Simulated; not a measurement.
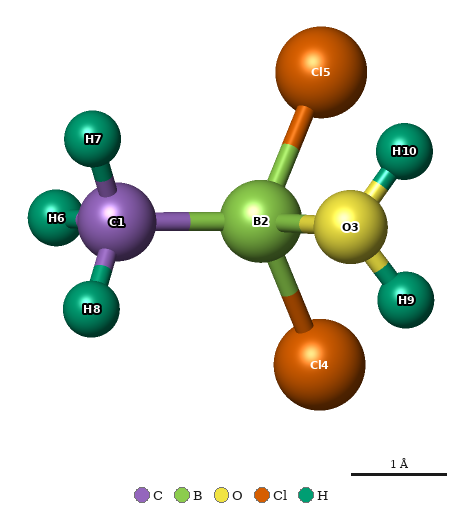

CH$_{5}$BCl$_{2}$O, before the relaxation. Style: ball-and-stick. Shown face on.

The start comes from PBE-D4/def2-SVP.

These are results of RKS PBE0-D4/def2-TZVP, not measurements.

Input
```yaml
crystal:
  periodic: [false, false, false]
  atoms:
    - {symbol: C, position_ang: [-1.159791, -0.608600, 0.138281]}
    - {symbol: B, position_ang: [0.050916, 0.260936, -0.385141]}
    - {symbol: O, position_ang: [1.337372, 0.105833, 0.718169]}
    - {symbol: Cl, position_ang: [0.882001, -0.328742, -1.936503]}
    - {symbol: Cl, position_ang: [-0.182985, 2.102797, -0.353344]}
    - {symbol: H, position_ang: [-2.014180, -0.521659, -0.563699]}
    - {symbol: H, position_ang: [-1.513072, -0.267555, 1.132824]}
    - {symbol: H, position_ang: [-0.896386, -1.683709, 0.207999]}
    - {symbol: H, position_ang: [2.068222, -0.164578, 0.111224]}
    - {symbol: H, position_ang: [1.511003, 1.054077, 0.933090]}
basis:
  gaussian: {orbitals: def2-TZVP}
hamiltonian: {xc: pbe0, dispersion: d4}
relax: {f_tol: 0.005, max_steps: 150}
```

Run as
```bash
dft run in.yaml --threads 2 --pin off --events-out ev --progress --plain --max-ram 22528MiB --backend cuda --devices 0, --max-vram 18GiB
```

Q: Where does the relaxation end?

A: H9 moves most after the best rigid fit: 0.066 Å. By element the largest moves are H 0.066 Å, Cl 0.046 Å, O 0.040 Å, B 0.020 Å, C 0.019 Å. Among the contacts that change: B2–O3 1.702 → 1.679 Å, O3–H10 0.988 → 0.970 Å, B2–Cl4 1.856 → 1.839 Å, C1–H6 1.109 → 1.093 Å. Among the angles between lasting bonds that change: B2–O3–H9 100.7° → 105.3°, H9–O3–H10 105.5° → 107.8°. After 6 geometry steps the energy has fallen by 4.44 kJ/mol. The largest force component goes from 0.68 to 0.0008 eV/Å.

The structure at the end:

```xyz
10

C    -1.1437   -0.5996    0.1346
B     0.0467    0.2729   -0.4006
O     1.3163    0.1210    0.6882
Cl    0.8405   -0.3182   -1.9506
Cl   -0.2198    2.0925   -0.3784
H    -1.9923   -0.5260   -0.5498
H    -1.4829   -0.2607    1.1170
H    -0.8698   -1.6554    0.2070
H     2.0660   -0.2038    0.1647
H     1.5222    1.0261    0.9707
```

After the run, drawn alike:

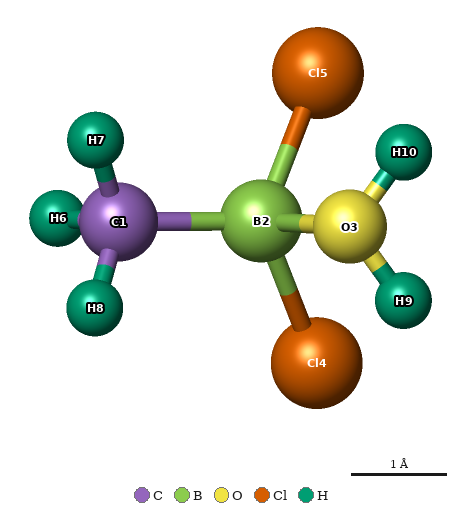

Timing: a run of the PBE0-D4/def2-TZVP relaxation behind this (10 atoms in its input) took 20 s on one NVIDIA H100 GPU, with 2 threads of AMD EPYC 7R13. The host and GPU were shared with other jobs. The program was a development build.
